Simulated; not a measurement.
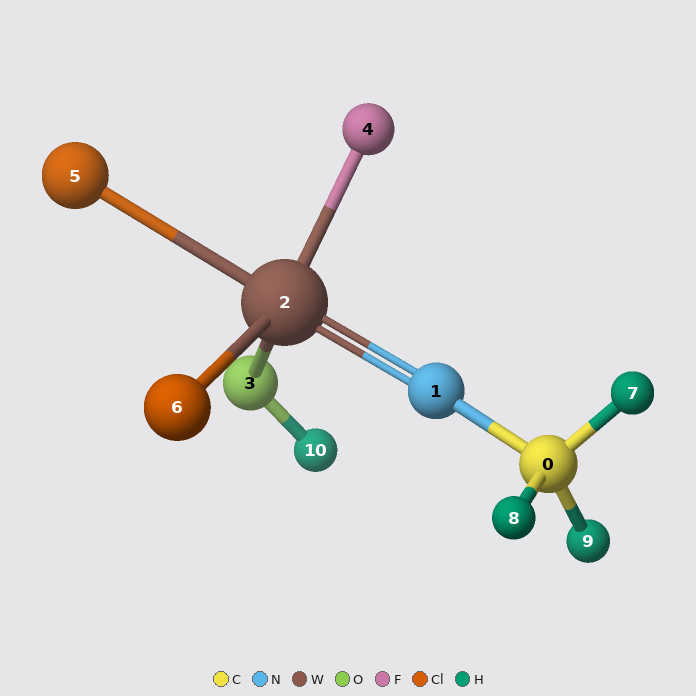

The structure as it stands in the input. Atoms are numbered from 0, in the order of the input.

Input:

```yaml
crystal:
  periodic: [false, false, false]
  atoms:
    - {symbol: C, position_ang: [1.013897, -1.618806, -0.439159]}
    - {symbol: N, position_ang: [0.228060, -0.468003, -0.246917]}
    - {symbol: W, position_ang: [-0.458588, 1.103382, 0.036791]}
    - {symbol: O, position_ang: [-1.901932, 0.578756, 1.089910]}
    - {symbol: F, position_ang: [-0.791138, 1.433577, -1.759826]}
    - {symbol: Cl, position_ang: [-1.130998, 3.359165, 0.347508]}
    - {symbol: Cl, position_ang: [1.433486, 1.694141, 1.191186]}
    - {symbol: H, position_ang: [1.164217, -1.810529, -1.506391]}
    - {symbol: H, position_ang: [1.992592, -1.472697, 0.034064]}
    - {symbol: H, position_ang: [0.538080, -2.496017, 0.011493]}
    - {symbol: H, position_ang: [-2.022276, -0.359968, 1.261940]}
basis:
  gaussian: {orbitals: def2-SVP}
magnetization: {spin_polarized: true, initial_magnetization: 0}
hamiltonian: {xc: {name: revPBE}}
md: {timestep: 1 fs, n_steps: 50, ensemble: nvt_langevin, temperature: 300, initial_velocities: maxwell_boltzmann, friction: 0.01, seed: 819}
```

Command:

```sh
dft run in.yaml --threads 2 --pin off --events-out ev --progress --plain --max-ram 32768MiB --backend cpu
```

Result (its end):

```
mean field -34214.33405811 eV, -1257.3535853270 hartree, gradient 2.2e-5 eV, S^2 0.000000; 0 other end points of the search recorded, 0 dependent functions left out
the calculation of the forces begins
reference -34214.33414295 eV, -1257.3535884446 hartree; 41, 41 occupied and 103, 103 virtual orbitals, 1550 factors
1550 factors; their error is unknown
mean field -34214.33405811 eV, -1257.3535853270 hartree, gradient 2.3e-5 eV, S^2 0.000000; 1 other end points of the search recorded, 0 dependent functions left out
the calculation of the forces begins
reference -34214.33414295 eV, -1257.3535884446 hartree; 41, 41 occupied and 103, 103 virtual orbitals, 1550 factors
md step    50: t =    50.00 fs  T =   242.8 K  F+E_penalty+E_count = -34214.33405811 eV  E_kin = 0.345169 eV  (39 SCF iters)
Total energy: -34214.33414295 eV, -1257.3535884446 hartree
Atom 0 at     0.995258    -1.679321    -0.401451 Å, force     0.078420     0.679504    -0.455027 eV/Å
Atom 1 at     0.172625    -0.496832    -0.301570 Å, force     0.238923    -0.758798     0.364174 eV/Å
Atom 2 at    -0.481670     1.102893     0.024455 Å, force     0.371944     1.839772     0.569946 eV/Å
Atom 3 at    -1.865146     0.597885     1.162721 Å, force    -0.372437     0.393113     0.304453 eV/Å
Atom 4 at    -1.078036     1.450997    -1.694642 Å, force    -0.031885    -0.263928    -0.962662 eV/Å
Atom 5 at    -1.216144     3.478839     0.265867 Å, force     0.329948    -0.582489     0.205479 eV/Å
Atom 6 at     1.522654     1.802279     1.100582 Å, force    -0.520104    -0.395360    -0.360040 eV/Å
Atom 7 at     0.986026    -2.006386    -1.489975 Å, force     0.217828    -0.056981     0.771626 eV/Å
Atom 8 at     2.022068    -1.269460    -0.120281 Å, force    -0.460759    -0.904354    -0.159129 eV/Å
Atom 9 at     0.654375    -2.534986     0.275130 Å, force     0.305791     0.788602    -0.488924 eV/Å
Atom 10 at    -2.134452    -0.326808     1.134539 Å, force    -0.157670    -0.739081     0.210104 eV/Å
Dipole moment:     0.172661    -1.515034    -0.041171 e Å
```

Self-consistency was reached.

Cost: the run behind this (11 atoms in its input) took 5.2 min (wall time) on 2 threads of AMD EPYC 7R13. The host was shared, so the time is rough. The program was a development build.
